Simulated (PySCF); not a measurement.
**C5H4O2S: NMR shifts, electronic excitations and K edges in gas and solvents**

Aim: compute the NMR shifts, electronic excitations and K edges of C5H4O2S (`O=C(O)c1cccs1`), and see what a dielectric continuum does where one was used.

Programs: PySCF 2.14.0, with density-fitted response routines of our own. Each step states its level of theory. These are calculated values for one molecule, in the gas phase or a continuum, unless marked as measured. Atoms count from 0, in the outputs and in this text.

## 1. The molecule as given

12 atoms, charge 0, multiplicity 1; geometry from: GFN2-xTB. The atoms were then displaced at random by about 0.01 Å, so the start is not that level's minimum.

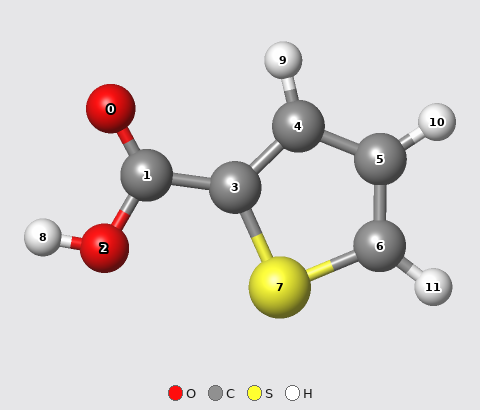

As it starts; oxygen red, carbon grey, sulfur yellow, hydrogen white, atoms numbered.

## 2. Geometry optimisation at PBE0-D3(BJ)/def2-SVP

Job settings and geometry (Å):

```
{"job": {"xc": "PBE0", "basis": "def2-SVP", "d3": "d3bj", "grid": 1, "shake": 0.01, "kind": "geom"}, "charge": 0, "multiplicity": 1}
O      2.435070     1.049850    -0.462840
C      1.820590     0.132010     0.008560
O      2.439510    -0.897410     0.587620
C      0.413110    -0.015520     0.021790
C     -0.546640     0.850480    -0.499210
C     -1.866900     0.416650    -0.313710
C     -1.913650    -0.791530     0.331030
S     -0.362060    -1.397570     0.728950
H      3.416400    -0.749610     0.585230
H     -0.264440     1.773450    -0.959390
H     -2.738290     0.951340    -0.634940
H     -2.793000    -1.350420     0.597900
```

The run is started by

```
$ OMP_NUM_THREADS=1 python probes_run.py task.json out
```

The driver reads the jobs from task.json and runs them one after another.

The program printed:

```text
step   0  E = -740.70099522  max force = 0.053850
step   1  E = -740.70331927  max force = 0.016556
step   2  E = -740.70505668  max force = 0.007287
step   3  E = -740.70508244  max force = 0.007396
step   4  E = -740.70536112  max force = 0.001825
step   5  E = -740.70536508  max force = 0.002491
step   6  E = -740.70541191  max force = 0.000732
step   7  E = -740.70539659  max force = 0.001443
step   8  E = -740.70541431  max force = 0.001182
step   9  E = -740.70541627  max force = 0.000922
step  10  E = -740.70542113  max force = 0.000073
optimisation converged
```

Run time: 75 s. Hardware: 1 thread of Intel Xeon 6975P-C, shared host; peak memory 0.54 GiB.

Step by step:

| step | energy from step 0 (eV) | largest force component (eV/Å) |
| --- | --- | --- |
| 0 | 0.0000 | 2.7691 |
| 1 | -0.0632 | 0.8513 |
| 2 | -0.1105 | 0.3747 |
| 3 | -0.1112 | 0.3803 |
| 4 | -0.1188 | 0.0938 |
| 5 | -0.1189 | 0.1281 |
| 6 | -0.1202 | 0.0376 |
| 7 | -0.1198 | 0.0742 |
| 8 | -0.1202 | 0.0608 |
| 9 | -0.1203 | 0.0474 |
| 10 | -0.1204 | 0.0038 |

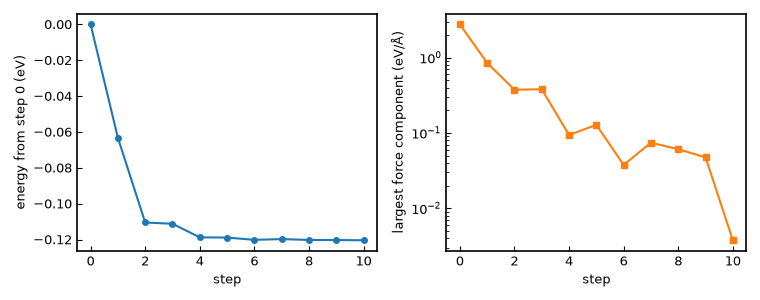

Energy and largest force along the relaxation.

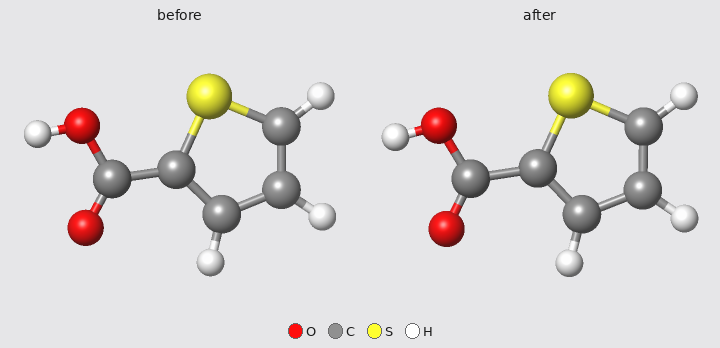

The geometry before (left) and after (right).

Distances of close pairs at the start and the end, largest changes first:

| bond | before (Å) | after (Å) | change (Å) |
| --- | --- | --- | --- |
| C1–C3 | 1.415 | 1.467 | +0.052 |
| C4–H9 | 1.069 | 1.090 | +0.021 |
| O2–H8 | 0.988 | 0.969 | -0.019 |
| C5–H10 | 1.072 | 1.090 | +0.019 |
| C3–C4 | 1.394 | 1.377 | -0.016 |
| C6–H11 | 1.076 | 1.090 | +0.014 |
| C4–C5 | 1.402 | 1.415 | +0.013 |
| C3–S7 | 1.735 | 1.726 | -0.009 |

The next job starts from the end point, and lists it.

| at the end point | value |
| --- | --- |
| point group (found at 0.08 Å tolerance) | Cs |
| rotational constants (GHz, main isotopes) | 3.760, 1.433, 1.038 |
| dipole moment (D) | 1.78 |

## 3. NMR shieldings: PBE0/pcSseg-1 in acetone

Job settings and geometry (Å):

```
{"job": {"kind": "nmr", "xc": "PBE0", "basis": "pcSseg-1", "solvent": "acetone", "pop": true}, "charge": 0, "multiplicity": 1}
O      2.403249     0.984480    -0.646738
C      1.840436     0.049316    -0.136312
O      2.489732    -1.009721     0.369572
C      0.384250    -0.063352     0.004486
C     -0.529159     0.884114    -0.401658
C     -1.864047     0.497574    -0.135061
C     -1.936234    -0.736883     0.467008
S     -0.393348    -1.431089     0.713936
H      3.434366    -0.847691     0.227332
H     -0.217282     1.817277    -0.871752
H     -2.740095     1.100827    -0.375228
H     -2.831296    -1.274846     0.778613
```

With the program's defaults for keys left out, this is: GIAO PBE0/pcSseg-1 NMR shielding, non-relativistic, IEF-PCM acetone.

The program printed:

```text
coarse grid: 11712 points
cycle   1  E = -740.8066810229  dE =  1.651e+00  |g| = 9.010e-01  |ddm| = 3.670e+00
cycle   2  E = -740.5336369301  dE =  2.730e-01  |g| = 1.515e+00  |ddm| = 2.079e+00
cycle   3  E = -740.9470348395  dE = -4.134e-01  |g| = 2.228e-01  |ddm| = 1.523e+00
cycle   4  E = -740.9556449483  dE = -8.610e-03  |g| = 6.852e-02  |ddm| = 1.990e-01
cycle   5  E = -740.9564280157  dE = -7.831e-04  |g| = 1.364e-02  |ddm| = 4.989e-02
cycle   6  E = -740.9564664401  dE = -3.842e-05  |g| = 4.974e-03  |ddm| = 1.571e-02
cycle   7  E = -740.9564718812  dE = -5.441e-06  |g| = 1.214e-03  |ddm| = 4.985e-03
final grid: 111696 points
cycle   8  E = -741.0263886774  dE = -1.025e-05  |g| = 1.289e-02  |ddm| = 3.018e-02
cycle   9  E = -741.0263365196  dE =  5.216e-05  |g| = 2.062e-02  |ddm| = 2.820e-02
cycle  10  E = -741.0264222173  dE = -8.570e-05  |g| = 1.879e-03  |ddm| = 1.823e-02
cycle  11  E = -741.0264228592  dE = -6.419e-07  |g| = 2.749e-04  |ddm| = 1.559e-03
cycle  12  E = -741.0264228731  dE = -1.392e-08  |g| = 9.232e-05  |ddm| = 2.967e-04
cycle  13  E = -741.0264228747  dE = -1.629e-09  |g| = 2.927e-05  |ddm| = 9.374e-05
cycle  14  E = -741.0264228749  dE = -1.980e-10  |g| = 7.197e-06  |ddm| = 3.135e-05
converged SCF energy = -741.0264228749

GIAO shielding tensors (ppm)
atom      isotropic    diamagn.    paramagn.     s11        s22        s33       span
  0 O      -39.439     403.690    -443.129   -226.565   -169.518    277.766    504.331
  1 C       18.932     243.506    -224.574    -73.752     54.726     75.821    149.574
  2 O      131.016     391.536    -260.520    -11.234    151.646    252.635    263.869
  3 C       47.755     265.212    -217.457    -22.750     47.746    118.269    141.019
  4 C       41.340     249.416    -208.076    -44.124     15.589    152.556    196.680
  5 C       50.618     253.114    -202.495    -29.286     31.073    150.068    179.354
  6 C       39.737     260.889    -221.151    -53.682     32.506    140.388    194.071
  7 S      265.956    1056.154    -790.198    137.246    243.082    417.538    280.292
  8 H       24.719      27.523      -2.805     20.122     20.365     33.670     13.548
  9 H       23.012      31.125      -8.112     19.750     22.867     26.420      6.670
 10 H       23.732      29.299      -5.567     20.423     24.093     26.681      6.258
 11 H       23.421      29.255      -5.834     20.370     23.619     26.273      5.904
```

It took 17 s on 1 thread of Intel Xeon 6975P-C, shared host; peak memory 0.84 GiB.

Shifts follow as δ = σ(reference) − σ, with reference shieldings (ppm) from runs at the same level and on the same kind of geometry: ¹H TMS 31.24, ¹³C TMS 185.4, ¹⁷O H2O 342.8, ³³S CS2 495. The references are single molecules in the same continuum, so shifts against H2O, NH3, PH3, H3PO4 or CFCl3 are not on the usual liquid scales and can be off by tens of ppm.

| atoms | environment | σ (ppm) | δ (ppm) |
| --- | --- | --- | --- |
| C1 | carboxylic acid carbon | 18.9 | 166.5 |
| C6 | aromatic CH next to the ring sulfur | 39.7 | 145.7 |
| C4 | aromatic CH | 41.3 | 144.1 |
| C3 | substituted aromatic carbon next to the ring sulfur | 47.8 | 137.7 |
| C5 | aromatic CH | 50.6 | 134.8 |
| H9 | hydrogen on an aromatic CH | 23.01 | 8.23 |
| H11 | hydrogen on an aromatic CH next to the ring sulfur | 23.42 | 7.82 |
| H10 | hydrogen on an aromatic CH | 23.73 | 7.51 |
| H8 | hydrogen on an acid hydroxyl oxygen | 24.72 | 6.52 |
| O0 | carbonyl oxygen | -39.4 | 382.2 |
| O2 | acid hydroxyl oxygen | 131.0 | 211.7 |
| S7 | aromatic ring sulfur | 266 | 229 |

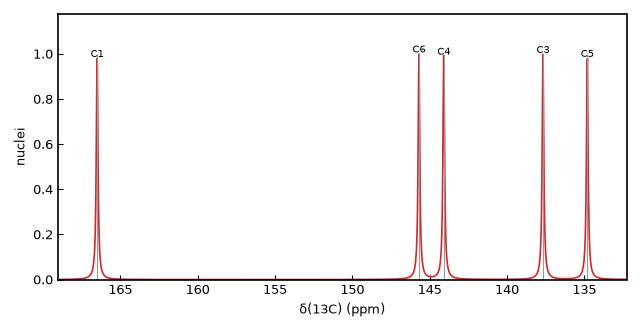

¹³C lines at the computed shifts, without couplings. Lines are broadened to a width of 0.13 ppm (Lorentzian).

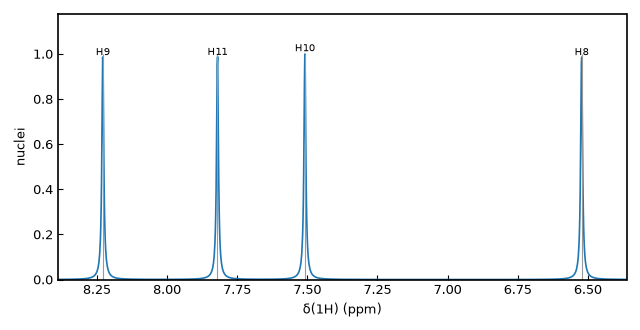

¹H lines at the computed shifts, without couplings. Lines are broadened to a width of 0.01 ppm (Lorentzian).

The run also stored atomic charges by several schemes (e):

| atoms | Mulliken | IAO | Hirshfeld | ESP fit |
| --- | --- | --- | --- | --- |
| O0 | -0.45 | -0.51 | -0.31 | -0.60 |
| C1 | 0.59 | 0.53 | 0.19 | 0.76 |
| O2 | -0.37 | -0.49 | -0.17 | -0.57 |
| C3 | -0.51 | -0.24 | -0.07 | -0.25 |
| C4 | 0.03 | -0.14 | -0.05 | -0.01 |
| C5 | -0.05 | -0.19 | -0.07 | -0.30 |
| C6 | -0.26 | -0.30 | -0.06 | -0.17 |
| S7 | 0.35 | 0.38 | 0.12 | 0.08 |

Mulliken charges:

| atom | value (e) |
| --- | --- |
| O0 | -0.45 |
| C1 | 0.59 |
| O2 | -0.37 |
| C3 | -0.51 |
| C4 | 0.03 |
| C5 | -0.05 |
| C6 | -0.26 |
| S7 | 0.35 |
| H8 | 0.27 |
| H9 | 0.12 |
| H10 | 0.13 |
| H11 | 0.17 |

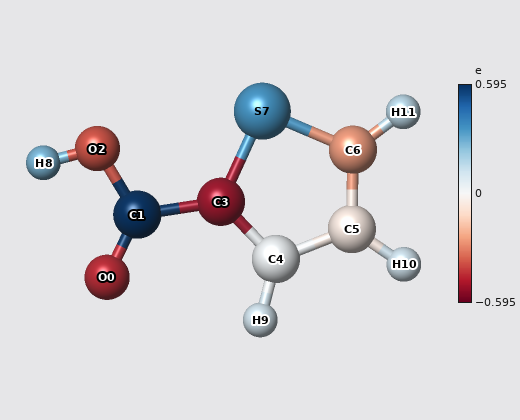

Mulliken charges, as colours on the atoms.

Mayer bond orders: O0–C1 1.94, C1–O2 1.18, C1–C3 0.98, C3–C4 1.48, C4–C5 1.30, C5–C6 1.53, C6–S7 1.19, S7–C3 1.12.

Ring of atoms C3, C4, C5, C6, S7: NICS(0) -12.2, NICS(1) -11.4, NICS(1)zz -26.4 ppm (means of both faces).

## 4. NMR shieldings: PBE0/pcSseg-1 in chloroform

The job, as its differences from that of step 3:

```diff
@@ -1,2 +1,2 @@
-{"job": {"kind": "nmr", "xc": "PBE0", "basis": "pcSseg-1", "solvent": "acetone", "pop": true}, "charge": 0, "multiplicity": 1}
+{"job": {"kind": "nmr", "xc": "PBE0", "basis": "pcSseg-1", "solvent": "chloroform", "pop": false}, "charge": 0, "multiplicity": 1}
 O      2.403249     0.984480    -0.646738
```

Method: GIAO PBE0/pcSseg-1 NMR shielding, non-relativistic, IEF-PCM chloroform.

The program printed:

```text
coarse grid: 11712 points
cycle   1  E = -740.8019360678  dE =  1.656e+00  |g| = 9.048e-01  |ddm| = 3.671e+00
cycle   2  E = -740.5109783997  dE =  2.910e-01  |g| = 1.545e+00  |ddm| = 2.148e+00
cycle   3  E = -740.9427608236  dE = -4.318e-01  |g| = 2.394e-01  |ddm| = 1.594e+00
cycle   4  E = -740.9528090637  dE = -1.005e-02  |g| = 7.011e-02  |ddm| = 2.135e-01
cycle   5  E = -740.9536231629  dE = -8.141e-04  |g| = 1.438e-02  |ddm| = 5.124e-02
cycle   6  E = -740.9536663232  dE = -4.316e-05  |g| = 5.220e-03  |ddm| = 1.674e-02
cycle   7  E = -740.9536723397  dE = -6.017e-06  |g| = 1.287e-03  |ddm| = 5.233e-03
final grid: 111696 points
cycle   8  E = -741.0236021172  dE = -9.742e-06  |g| = 1.301e-02  |ddm| = 3.012e-02
cycle   9  E = -741.0235461615  dE =  5.596e-05  |g| = 2.109e-02  |ddm| = 2.903e-02
cycle  10  E = -741.0236361437  dE = -8.998e-05  |g| = 1.960e-03  |ddm| = 1.905e-02
cycle  11  E = -741.0236368331  dE = -6.894e-07  |g| = 3.005e-04  |ddm| = 1.623e-03
cycle  12  E = -741.0236368503  dE = -1.722e-08  |g| = 9.749e-05  |ddm| = 3.456e-04
cycle  13  E = -741.0236368522  dE = -1.858e-09  |g| = 3.502e-05  |ddm| = 1.061e-04
cycle  14  E = -741.0236368525  dE = -2.938e-10  |g| = 9.265e-06  |ddm| = 3.649e-05
converged SCF energy = -741.0236368525

GIAO shielding tensors (ppm)
atom      isotropic    diamagn.    paramagn.     s11        s22        s33       span
  0 O      -45.262     403.395    -448.657   -234.457   -177.199    275.870    510.327
  1 C       19.397     243.584    -224.187    -74.586     57.010     75.767    150.352
  2 O      131.327     391.224    -259.897     -8.891    148.752    254.121    263.011
  3 C       47.529     265.044    -217.515    -23.150     47.349    118.388    141.538
  4 C       41.555     249.396    -207.841    -43.827     16.008    152.483    196.310
  5 C       50.997     253.238    -202.241    -29.020     32.052    149.959    178.979
  6 C       40.630     261.044    -220.414    -53.023     34.455    140.459    193.482
  7 S      265.146    1056.153    -791.008    136.331    240.655    418.451    282.121
  8 H       24.952      27.720      -2.768     20.325     20.714     33.817     13.493
  9 H       23.035      31.139      -8.103     19.764     22.923     26.419      6.655
 10 H       23.816      29.379      -5.563     20.537     24.149     26.763      6.226
 11 H       23.546      29.388      -5.842     20.536     23.740     26.361      5.826
```

Run time: 18 s. Hardware: 1 thread of Intel Xeon 6975P-C, shared host; peak memory 0.82 GiB.

In short: δ C1 165.8, C6 144.5, C4 143.6, C3 137.6, H9 8.21, H11 7.70 ppm.

## 5. Nuclear shieldings: PBE0/pcSseg-1 in dimethylsulfoxide

The job, as its differences from that of step 4:

```diff
@@ -1,2 +1,2 @@
-{"job": {"kind": "nmr", "xc": "PBE0", "basis": "pcSseg-1", "solvent": "chloroform", "pop": false}, "charge": 0, "multiplicity": 1}
+{"job": {"kind": "nmr", "xc": "PBE0", "basis": "pcSseg-1", "solvent": "dimethylsulfoxide", "pop": false}, "charge": 0, "multiplicity": 1}
 O      2.403249     0.984480    -0.646738
```

Level: GIAO PBE0/pcSseg-1 NMR shielding, non-relativistic, IEF-PCM dimethylsulfoxide.

The program printed:

```text
coarse grid: 11712 points
cycle   1  E = -740.8075441901  dE =  1.650e+00  |g| = 9.003e-01  |ddm| = 3.670e+00
cycle   2  E = -740.5375501851  dE =  2.700e-01  |g| = 1.510e+00  |ddm| = 2.067e+00
cycle   3  E = -740.9478080688  dE = -4.103e-01  |g| = 2.199e-01  |ddm| = 1.510e+00
cycle   4  E = -740.9561776082  dE = -8.370e-03  |g| = 6.826e-02  |ddm| = 1.965e-01
cycle   5  E = -740.9569555899  dE = -7.780e-04  |g| = 1.352e-02  |ddm| = 4.966e-02
cycle   6  E = -740.9569932691  dE = -3.768e-05  |g| = 4.936e-03  |ddm| = 1.554e-02
cycle   7  E = -740.9569986250  dE = -5.356e-06  |g| = 1.203e-03  |ddm| = 4.950e-03
final grid: 111696 points
cycle   8  E = -741.0269129709  dE = -1.034e-05  |g| = 1.287e-02  |ddm| = 3.020e-02
cycle   9  E = -741.0268614971  dE =  5.147e-05  |g| = 2.053e-02  |ddm| = 2.805e-02
cycle  10  E = -741.0269464191  dE = -8.492e-05  |g| = 1.865e-03  |ddm| = 1.808e-02
cycle  11  E = -741.0269470525  dE = -6.334e-07  |g| = 2.704e-04  |ddm| = 1.546e-03
cycle  12  E = -741.0269470658  dE = -1.336e-08  |g| = 9.203e-05  |ddm| = 2.897e-04
cycle  13  E = -741.0269470674  dE = -1.616e-09  |g| = 2.846e-05  |ddm| = 9.250e-05
cycle  14  E = -741.0269470676  dE = -1.892e-10  |g| = 6.820e-06  |ddm| = 3.072e-05
converged SCF energy = -741.0269470676

GIAO shielding tensors (ppm)
atom      isotropic    diamagn.    paramagn.     s11        s22        s33       span
  0 O      -38.385     403.744    -442.129   -225.154   -168.119    278.117    503.272
  1 C       18.847     243.491    -224.644    -73.599     54.310     75.831    149.431
  2 O      130.956     391.595    -260.639    -11.671    152.184    252.355    264.026
  3 C       47.799     265.245    -217.446    -22.675     47.822    118.250    140.925
  4 C       41.305     249.421    -208.116    -44.175     15.522    152.568    196.743
  5 C       50.545     253.088    -202.544    -29.337     30.883    150.088    179.425
  6 C       39.563     260.856    -221.293    -53.808     32.126    140.371    194.180
  7 S      266.113    1056.154    -790.041    137.431    243.544    417.364    279.933
  8 H       24.675      27.487      -2.812     20.083     20.299     33.642     13.559
  9 H       23.008      31.123      -8.114     19.748     22.856     26.421      6.673
 10 H       23.716      29.284      -5.568     20.401     24.082     26.665      6.264
 11 H       23.397      29.229      -5.833     20.338     23.596     26.256      5.919
```

It took 17 s on 1 thread of Intel Xeon 6975P-C, shared host; peak memory 0.9 GiB.

Key values: δ C1 166.6, C6 145.9, C4 144.2, C3 137.7, H9 8.23, H11 7.84 ppm.

## 6. Shielding tensors: WP04/pcSseg-1 in chloroform

The job, as its differences from that of step 5:

```diff
@@ -1,2 +1,2 @@
-{"job": {"kind": "nmr", "xc": "PBE0", "basis": "pcSseg-1", "solvent": "dimethylsulfoxide", "pop": false}, "charge": 0, "multiplicity": 1}
+{"job": {"kind": "nmr", "xc": "WP04", "basis": "pcSseg-1", "solvent": "chloroform", "pop": false}, "charge": 0, "multiplicity": 1}
 O      2.403249     0.984480    -0.646738
```

With the program's defaults for keys left out, this is: GIAO WP04/pcSseg-1 NMR shielding, non-relativistic, IEF-PCM chloroform.

The program printed:

```text
coarse grid: 11712 points
cycle   1  E = -752.4830810393  dE =  1.575e+00  |g| = 1.312e+00  |ddm| = 3.718e+00
cycle   2  E = -751.7328475174  dE =  7.502e-01  |g| = 2.319e+00  |ddm| = 3.143e+00
cycle   3  E = -752.7347743920  dE = -1.002e+00  |g| = 4.939e-01  |ddm| = 2.595e+00
cycle   4  E = -752.7788254628  dE = -4.405e-02  |g| = 1.588e-01  |ddm| = 4.370e-01
cycle   5  E = -752.7827766674  dE = -3.951e-03  |g| = 4.301e-02  |ddm| = 1.136e-01
cycle   6  E = -752.7831504212  dE = -3.738e-04  |g| = 1.283e-02  |ddm| = 4.400e-02
cycle   7  E = -752.7831851165  dE = -3.470e-05  |g| = 4.403e-03  |ddm| = 1.320e-02
cycle   8  E = -752.7831893668  dE = -4.250e-06  |g| = 1.265e-03  |ddm| = 4.069e-03
final grid: 111696 points
cycle   9  E = -752.8825942447  dE = -3.411e-05  |g| = 9.939e-03  |ddm| = 3.282e-02
cycle  10  E = -752.8825346931  dE =  5.955e-05  |g| = 1.931e-02  |ddm| = 2.411e-02
cycle  11  E = -752.8826154006  dE = -8.071e-05  |g| = 2.128e-03  |ddm| = 1.695e-02
cycle  12  E = -752.8826162348  dE = -8.342e-07  |g| = 5.475e-04  |ddm| = 1.761e-03
cycle  13  E = -752.8826162963  dE = -6.150e-08  |g| = 1.584e-04  |ddm| = 6.532e-04
cycle  14  E = -752.8826163011  dE = -4.783e-09  |g| = 6.892e-05  |ddm| = 1.932e-04
cycle  15  E = -752.8826163023  dE = -1.135e-09  |g| = 1.790e-05  |ddm| = 6.623e-05
cycle  16  E = -752.8826163023  dE = -8.390e-11  |g| = 4.029e-06  |ddm| = 1.958e-05
converged SCF energy = -752.8826163023

GIAO shielding tensors (ppm)
atom      isotropic    diamagn.    paramagn.     s11        s22        s33       span
  0 O      -48.653     405.213    -453.866   -233.463   -181.777    269.280    502.742
  1 C        6.041     246.450    -240.409    -89.277     45.667     61.733    151.011
  2 O      123.918     393.603    -269.685    -16.666    143.619    244.800    261.466
  3 C       32.693     264.654    -231.961    -38.026     30.018    106.089    144.115
  4 C       28.836     250.847    -222.011    -57.214      3.493    140.229    197.444
  5 C       38.850     253.831    -214.981    -41.984     20.736    137.799    179.783
  6 C       25.366     261.213    -235.847    -70.871     19.453    127.517    198.389
  7 S      217.116    1060.015    -842.899     84.098    202.039    365.212    281.114
  8 H       25.093      27.536      -2.443     20.800     20.919     33.560     12.760
  9 H       23.627      32.062      -8.435     20.578     23.334     26.969      6.392
 10 H       24.418      29.759      -5.341     21.419     24.809     27.026      5.608
 11 H       24.024      29.544      -5.520     21.350     24.061     26.660      5.310
```

Run time: 17 s. Hardware: 1 thread of Intel Xeon 6975P-C, shared host; peak memory 0.9 GiB.

Key values: δ C1 167.1, C6 147.7, C4 144.3, C3 140.4, H9 7.92, H11 7.52 ppm.

## 7. Shielding tensors: wB97X-D/pcSseg-1 in chloroform

The job, as its differences from that of step 6:

```diff
@@ -1,2 +1,2 @@
-{"job": {"kind": "nmr", "xc": "WP04", "basis": "pcSseg-1", "solvent": "chloroform", "pop": false}, "charge": 0, "multiplicity": 1}
+{"job": {"kind": "nmr", "xc": "wB97X-D", "basis": "pcSseg-1", "solvent": "chloroform", "pop": false}, "charge": 0, "multiplicity": 1}
 O      2.403249     0.984480    -0.646738
```

With the program's defaults for keys left out, this is: GIAO wB97X-D/pcSseg-1 NMR shielding, non-relativistic, IEF-PCM chloroform.

The program printed:

```text
coarse grid: 11712 points
cycle   1  E = -741.1693383921  dE =  1.901e+00  |g| = 9.668e-01  |ddm| = 3.574e+00
cycle   2  E = -741.0746574331  dE =  9.468e-02  |g| = 1.271e+00  |ddm| = 1.754e+00
cycle   3  E = -741.3471612654  dE = -2.725e-01  |g| = 1.310e-01  |ddm| = 1.066e+00
cycle   4  E = -741.3496644965  dE = -2.503e-03  |g| = 6.709e-02  |ddm| = 1.244e-01
cycle   5  E = -741.3504679509  dE = -8.035e-04  |g| = 8.772e-03  |ddm| = 5.502e-02
cycle   6  E = -741.3504918958  dE = -2.394e-05  |g| = 3.819e-03  |ddm| = 1.631e-02
cycle   7  E = -741.3504961987  dE = -4.303e-06  |g| = 1.298e-03  |ddm| = 5.471e-03
final grid: 111696 points
cycle   8  E = -741.4211760015  dE = -1.419e-04  |g| = 4.367e-03  |ddm| = 4.084e-02
cycle   9  E = -741.4211791389  dE = -3.137e-06  |g| = 3.362e-03  |ddm| = 8.378e-03
cycle  10  E = -741.4211814166  dE = -2.278e-06  |g| = 8.863e-04  |ddm| = 3.859e-03
cycle  11  E = -741.4211816220  dE = -2.053e-07  |g| = 5.314e-04  |ddm| = 1.098e-03
cycle  12  E = -741.4211816828  dE = -6.085e-08  |g| = 1.191e-04  |ddm| = 6.793e-04
cycle  13  E = -741.4211816906  dE = -7.842e-09  |g| = 5.022e-05  |ddm| = 2.603e-04
cycle  14  E = -741.4211816920  dE = -1.310e-09  |g| = 2.394e-05  |ddm| = 1.079e-04
cycle  15  E = -741.4211816922  dE = -2.885e-10  |g| = 6.148e-06  |ddm| = 4.785e-05
converged SCF energy = -741.4211816922

GIAO shielding tensors (ppm)
atom      isotropic    diamagn.    paramagn.     s11        s22        s33       span
  0 O      -43.424     404.052    -447.475   -234.470   -175.178    279.377    513.847
  1 C       17.757     243.893    -226.136    -77.531     55.136     75.666    153.197
  2 O      134.091     391.958    -257.867     -6.826    150.760    258.339    265.164
  3 C       45.808     265.600    -219.793    -28.375     47.562    118.236    146.611
  4 C       39.821     250.411    -210.590    -48.718     15.159    153.021    201.739
  5 C       50.545     253.863    -203.318    -32.061     33.132    150.564    182.625
  6 C       38.298     261.530    -223.231    -59.092     32.542    141.445    200.537
  7 S      261.363    1056.612    -795.249    127.357    248.426    408.305    280.948
  8 H       24.981      27.555      -2.574     20.394     20.615     33.933     13.538
  9 H       23.133      31.264      -8.131     19.894     22.906     26.600      6.706
 10 H       23.961      29.402      -5.441     20.689     24.237     26.958      6.269
 11 H       23.609      29.323      -5.714     20.696     23.786     26.344      5.648
```

Wall time 21 s (1 thread of Intel Xeon 6975P-C, shared host); peak memory 0.85 GiB.

This run: δ C1 167.5, C6 147.0, C4 145.5, C3 139.5, H9 8.23, H11 7.75 ppm.

[end of part 1 of 2]
